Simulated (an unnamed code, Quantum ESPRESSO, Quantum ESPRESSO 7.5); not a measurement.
**STM maps of antimonene, 1 layer**

Wanted: constant-height and constant-current maps of antimonene, 1 layer.

Program: Quantum ESPRESSO 7.5. Level of theory: plane-wave DFT, LDA, GBRV ultrasoft pseudopotentials (geometry and cross-check by the unnamed code with PAW datasets; geometry under PBE). Results are calculated unless marked as measured.

## 1. The starting structure

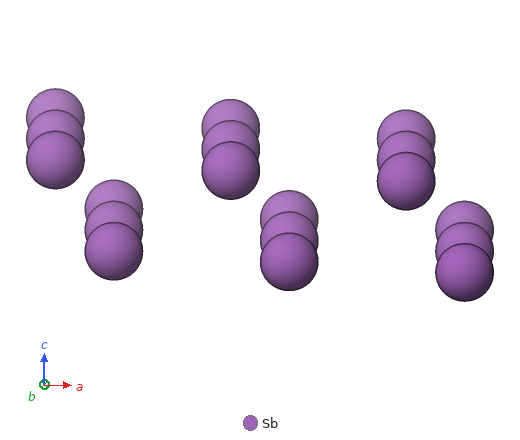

Start, viewed nearly edge on; antimony purple. 3×3×1 cells are drawn.

The cell holds 2 atoms: 2 Sb. Cell: a = 4.120 Å, b = 4.120 Å, c = 17.650 Å, α = 90.0°, β = 90.0°, γ = 120.0°. It derives from Sb. Vacuum lies along c.

## 2. Relaxation with the unnamed code

A relaxation in the unnamed code fixes the structure of this slab for the runs on it.

input.yaml

```yaml
crystal:
  lattice:
    - [4.12, 0.0, 0.0]
    - [-2.06, 3.5680246636, 0.0]
    - [0.0, 0.0, 17.65]
  atoms:
    - { symbol: Sb, position: [0.6666666667, 0.3333333333, 0.4532577904] }
    - { symbol: Sb, position: [0.3333333333, 0.6666666667, 0.5467422096] }
kpoints:
  mp_grid: { grid: [12, 12, 1] }
hamiltonian:
  xc: pbe
scf:
  occupations: { method: fermi_dirac, width: 0.05 }
  convergence: { dr2_threshold: 1.0e-08 }
relax:
  f_tol: 0.02
output:
  write_potential: true
  write_density: true
  volumetric_format: npy
```

Started as:

```sh
dft run input.yaml --threads 2 --pin off --max-ram 4096MiB --backend cpu --events-out ev --progress --plain --runs-dir out
```

Numbers of over 12 decimals in the logs are rounded to 6 here.

The program printed:

```text
Engine: dft, aarch64-unknown-linux-gnu
Pseudopotentials: kind: paw
Pseudopotential: Sb, paw, valence charge 15, recommended cutoff 420 eV (normal), Sb.paw
Functional definition: PBE
  parameter kappa = 0.804
  parameter beta = 0.066725
  exchange = pbe_x(kappa = kappa, mu = beta*pi^2/3)
  correlation = pbe_c(beta = beta)
Crystal: 2 atoms, lattice volume = 259.460 Å³
Basis set: ecut = 420 eV, 5027 PW (Γ), exchange–correlation on 60×60×240 points (8 copies of the dense FFT grid, shifted against one another)
Bands: 19, of which v1, the nominal top of the filled ones, is band 15 counted from 1 (14 counted from 0)
Symmetry: 12 space group operations
Space group: P-3m1 (ITA 164), of the structure as read, at distance tolerance 6.4e-5 Å
k-points: 19 of 144
Non-local potential: Sb, projectors of the file, l = 0: 2, l = 1: 2, l = 2: 2, l = 3: 2
PAW form: soft (Blöchl's): semilocal exchange-correlation on the pseudo side does not see the compensation charge
PAW one-centre angular grid: Sb, 590 points (default); XC on 64 Gauss nodes
Initial density: superposition of atomic densities (neutral atoms: chi_scale 0, normalization atom), corrected by the library's trained network
Initial wavefunctions: pseudopotential atomic-orbital guess
Functional: x = pbe(κ = 0.804, μ = 0.219515), c = pbe(β = 0.066725)
SCF iter   1: F=—  HF=-12968.821075 eV  |F-HF|=—  |Δ(HF+E_count)|=         —  Δρ=8.37e-4  dr2=3.24e-3  ethr=1.77e-3  ⟨swp⟩=7.4  Hψ=2124  notcnv=0
preconditioner: auto → Resta (q_TF=auto, 1.904 Å⁻¹)  ε∞=1.9  [insulator: Δε(μ)=1.279 eV  Ē_g=7.830 eV  σ=0.050 eV  W_gap=1.00  n_scr=40 (ndim 8)  ℏωp=7.3 eV  f_vac=0.678  D(μ)=0.00/eV (n_scr^D=0)  ε∞_Penn≈1.9  vacuum switching on, ρ_ref=4.4e-3 e/Å³]
SCF iter   2: F=—  HF=-12968.821339 eV  |F-HF|=—  |Δ(HF+E_count)|=   2.64e-4  Δρ=5.23e-4  dr2=1.23e-3  ethr=1.08e-5  ⟨swp⟩=2.2  Hψ=875  notcnv=0
SCF iter   3: F=—  HF=-12968.822048 eV  |F-HF|=—  |Δ(HF+E_count)|=   7.09e-4  Δρ=2.47e-4  dr2=1.20e-4  ethr=4.10e-6  ⟨swp⟩=2.4  Hψ=736  notcnv=0
SCF iter   4: F=—  HF=-12968.822069 eV  |F-HF|=—  |Δ(HF+E_count)|=   2.12e-5  Δρ=8.25e-5  dr2=1.59e-5  ethr=4.02e-7  ⟨swp⟩=2.0  Hψ=682  notcnv=0
SCF iter   5: F=—  HF=-12968.822080 eV  |F-HF|=—  |Δ(HF+E_count)|=   1.09e-5  Δρ=1.09e-5  dr2=4.37e-7  ethr=5.31e-8  ⟨swp⟩=2.0  Hψ=654  notcnv=0
SCF iter   6: F=—  HF=-12968.822089 eV  |F-HF|=—  |Δ(HF+E_count)|=   8.99e-6  Δρ=5.34e-6  dr2=8.65e-8  ethr=1.46e-9  ⟨swp⟩=2.0  Hψ=646  notcnv=0
SCF iter   7: F=-12968.822089 eV  HF=-12968.822089 eV  |F-HF|=4.55e-10  |Δ(HF+E_count)|=   9.51e-9  Δρ=4.65e-7  dr2=1.30e-9  ethr=3.33e-11  ⟨swp⟩=7.9  Hψ=2446  notcnv=0
SCF 1 converged in 7 iterations: F = -12968.822089 eV  dr2 = 1.30e-9
  greatest PAW one-centre occupation: 0.996 electrons in one spin orbital (limit 2), on the Sb atom at site 1 (counted from 0), in its partial waves of l = 2
relax step   1: F+E_penalty+E_count = -12968.82208873 eV  Δ(F+E_penalty+E_count) = +0.000e0 eV  max|allowed force component| = 1.324e-1 eV/Å  Δτ_max = 0.0000 Å  (7 SCF iters, accepted)
Initial density: handed on by an earlier stage of this run
Initial wavefunctions: those handed on with the density
iter 1 solved again at ethr=7.46e-6 eV; its pass at ethr=3.10e-3 eV (dr2=2.24e-3 eV) is discarded
SCF iter   1: F=—  HF=-12968.819573 eV  |F-HF|=—  |Δ(HF+E_count)|=         —  Δρ=6.49e-4  dr2=2.08e-3  ethr=7.46e-6  ⟨swp⟩=2.0  Hψ=1377  notcnv=0
preconditioner: auto → Resta (q_TF=auto, 1.904 Å⁻¹)  ε∞=1.8  [insulator: Δε(μ)=1.385 eV  Ē_g=7.917 eV  σ=0.050 eV  W_gap=1.00  n_scr=40 (ndim 8)  ℏωp=7.3 eV  f_vac=0.679  D(μ)=0.00/eV (n_scr^D=0)  ε∞_Penn≈1.8  vacuum switching on, ρ_ref=4.5e-3 e/Å³]
SCF iter   2: F=—  HF=-12968.818947 eV  |F-HF|=—  |Δ(HF+E_count)|=   6.27e-4  Δρ=3.46e-4  dr2=2.73e-4  ethr=6.92e-6  ⟨swp⟩=2.2  Hψ=457  notcnv=0
SCF iter   3: F=—  HF=-12968.818875 eV  |F-HF|=—  |Δ(HF+E_count)|=   7.16e-5  Δρ=7.97e-5  dr2=1.58e-5  ethr=9.11e-7  ⟨swp⟩=2.0  Hψ=443  notcnv=0
SCF iter   4: F=—  HF=-12968.818883 eV  |F-HF|=—  |Δ(HF+E_count)|=   8.20e-6  Δρ=1.43e-5  dr2=5.86e-7  ethr=5.27e-8  ⟨swp⟩=2.1  Hψ=452  notcnv=0
SCF iter   5: F=—  HF=-12968.818893 eV  |F-HF|=—  |Δ(HF+E_count)|=   9.62e-6  Δρ=2.30e-6  dr2=1.67e-8  ethr=1.95e-9  ⟨swp⟩=2.0  Hψ=456  notcnv=0
SCF iter   6: F=-12968.818893 eV  HF=-12968.818893 eV  |F-HF|=2.89e-10  |Δ(HF+E_count)|=   1.54e-8  Δρ=6.08e-7  dr2=7.98e-10  ethr=3.33e-11  ⟨swp⟩=9.1  Hψ=2152  notcnv=0
SCF 2 converged in 6 iterations: F = -12968.818893 eV  dr2 = 7.98e-10
relax step   2: F+E_penalty+E_count = -12968.81889280 eV  Δ(F+E_penalty+E_count) = +3.196e-3 eV  max|allowed force component| = 2.749e-1 eV/Å  Δτ_max = 0.0229 Å  (6 SCF iters, rejected (line search))
SCF iter   1: F=—  HF=-12968.823393 eV  |F-HF|=—  |Δ(HF+E_count)|=         —  Δρ=4.46e-4  dr2=9.94e-4  ethr=3.20e-5  ⟨swp⟩=3.0  Hψ=912  notcnv=0
preconditioner: auto → Resta (q_TF=auto, 1.904 Å⁻¹)  ε∞=1.9  [insulator: Δε(μ)=1.310 eV  Ē_g=7.867 eV  σ=0.050 eV  W_gap=1.00  n_scr=40 (ndim 8)  ℏωp=7.3 eV  f_vac=0.677  D(μ)=0.00/eV (n_scr^D=0)  ε∞_Penn≈1.9  vacuum switching on, ρ_ref=4.5e-3 e/Å³]
SCF iter   2: F=—  HF=-12968.823105 eV  |F-HF|=—  |Δ(HF+E_count)|=   2.88e-4  Δρ=2.38e-4  dr2=1.23e-4  ethr=3.31e-6  ⟨swp⟩=3.0  Hψ=798  notcnv=0
SCF iter   3: F=—  HF=-12968.823074 eV  |F-HF|=—  |Δ(HF+E_count)|=   3.11e-5  Δρ=5.99e-5  dr2=9.46e-6  ethr=4.09e-7  ⟨swp⟩=2.0  Hψ=426  notcnv=0
SCF iter   4: F=—  HF=-12968.823092 eV  |F-HF|=—  |Δ(HF+E_count)|=   1.73e-5  Δρ=1.03e-5  dr2=2.91e-7  ethr=3.15e-8  ⟨swp⟩=2.0  Hψ=456  notcnv=0
SCF iter   5: F=-12968.823092 eV  HF=-12968.823092 eV  |F-HF|=5.85e-9  |Δ(HF+E_count)|=   1.41e-7  Δρ=1.84e-6  dr2=8.04e-9  ethr=3.33e-11  ⟨swp⟩=7.9  Hψ=2440  notcnv=0
SCF 3 converged in 5 iterations: F = -12968.823092 eV  dr2 = 8.04e-9
relax step   3: F+E_penalty+E_count = -12968.82309169 eV  Δ(F+E_penalty+E_count) = -1.003e-3 eV  max|allowed force component| = 4.023e-3 eV/Å  Δτ_max = 0.0073 Å  (5 SCF iters, accepted)
NSCF: frozen V_eff on 19 k-points
the band table was solved once a step of the walk had ended and its energy, with any forces and stress, was formed, with the checks that follow a solve (2321 applications of the Hamiltonian). They found nothing against the state; the energy, forces and stress were not computed again (output.eigenvalues in the input reference)
SCF converged after 5 iterations
Free energy (F): -12968.823092 eV
Harris-Foulkes:  -12968.823092 eV  (|F-HF|=5.85e-9)
Internal energy: -12968.823092 eV  (E = F + TS)
E sigma→0 (E₀):  -12968.823092 eV
Entropy (-TS):   -0.000000 eV (-0.000 meV/atom)
Fermi energy:    -0.906407 eV
--- Per-component energies (eV) ---
  E_band       = -658.615538
  E_kinetic    = 412.488098
  E_local      = -14064.474437  (includes V_loc(G=0)·N_el)
  E_nonlocal   = 724.197184
  E_hartree    = 6724.254987
  E_xc         = -275.705538
  E_vxc        = -190.752701  (∫ρ·V_xc dr)
  E_paw        = -9150.498382  (= ΣΔE_a)
  E_vpaw       = -988.577841  (= ΣTr[D̂ρ^β])
  E_aug_tail   = -0.000003  (compensation charges beyond the density's cutoff)
  E_ewald      = 2660.915000
  E_smearing   = -0.000000  (= −TS)
  E_closure    = -0.000000  (closes the sum)
  Σ components = -12968.823092   (vs F -12968.823092, Δ=0.00e0)
--- Forces (eV/Å), atoms counted from 1 ---
  atom   1  Sb     0.00000000     0.00000000     0.00402326
  atom   2  Sb     0.00000000     0.00000000    -0.00402326
  max |Σ_I F_I| component: 8.67e-19 eV/Å
--- Band table (eV; the first three rows and the last of 19) ---
  k-point 0: bands = [... 11 lower, -7.8293, -2.1143, -1.5269, -1.5269, 0.0615, 1.2652, 1.2652, 2.8186]
  k-point 1: bands = [... 11 lower, -7.8270, -2.2429, -2.0835, -1.6952, 0.5539, 1.1739, 1.4280, 2.9183]
  k-point 2: bands = [... 11 lower, -7.8538, -3.3006, -2.0695, -2.0249, 0.2611, 1.7452, 1.7630, 3.1484]
  k-point 18: bands = [... 11 lower, -9.9824, -5.0171, -3.3126, -3.3126, -0.0001, 2.0749, 2.0749, 5.1148]
--- Relaxed structure (3 steps of the walk, 2 accepted, 0 SCFs on fresh bases) ---
  F+E_penalty+E_count = -12968.82309169 eV   max|allowed force component| = 4.023e-3 eV/Å
  atoms:
    - { symbol: Sb, position: [0.666667, 0.333333, 0.453673] }
    - { symbol: Sb, position: [0.333333, 0.666667, 0.546327] }
```

Elapsed: 5.2 s, on 2 threads of Arm Neoverse V2, shared host; peak memory 0.47 GiB.

Step by step:

| step | energy less that of the first step (eV) | largest force component (eV/Å) |
| --- | --- | --- |
| 1 | 0.0000 | 0.1324 |
| 2 | 0.0032 | 0.2749 |
| 3 | -0.0010 | 0.0040 |

Relaxation step 2 was tried and not accepted.

Forces are held to the 12 operations that the run works with; a distortion that breaks them can't arise in this run.

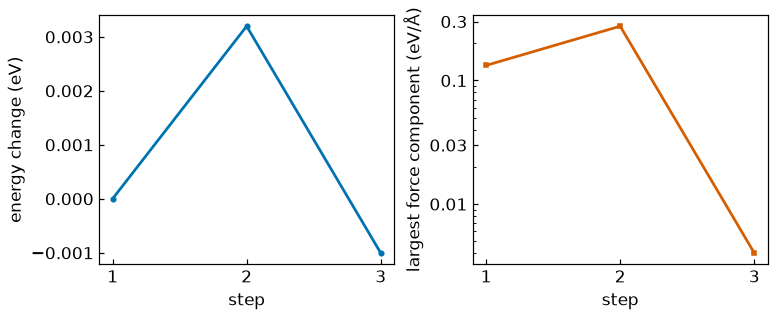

Energy and largest force along the relaxation.

Final coordinates:

```xyz
2
Lattice="4.1200 0.0000 0.0000 -2.0600 3.5680 0.0000 0.0000 0.0000 17.6500" Properties=species:S:1:pos:R:3
Sb    2.0600    1.1893    8.0073
Sb    0.0000    2.3787    9.6427
```

Read from the output:

```
free energy         : -12968.8231 eV
Fermi energy        : -0.9064 eV
gap by band count   : 1.303 eV
symmetry operations : 12
```

(Part 1 of 4 ends here.)

[Logs are printed without paths, hosts, clocks, repeated set-up lines and the standing remarks that a program may print on its own settings, such as how far it seeks lower states.]

[Hosts, paths, dates, database ids (printed as entryN), source tags and the programs' standing remarks are cut or masked in the printed files.]

[Maps of the electrostatic potential energy from the unnamed code leave out the sawtooth potential of an applied field or a dipole correction, so their vacuum need not be flat; planar profiles and work functions include it.]
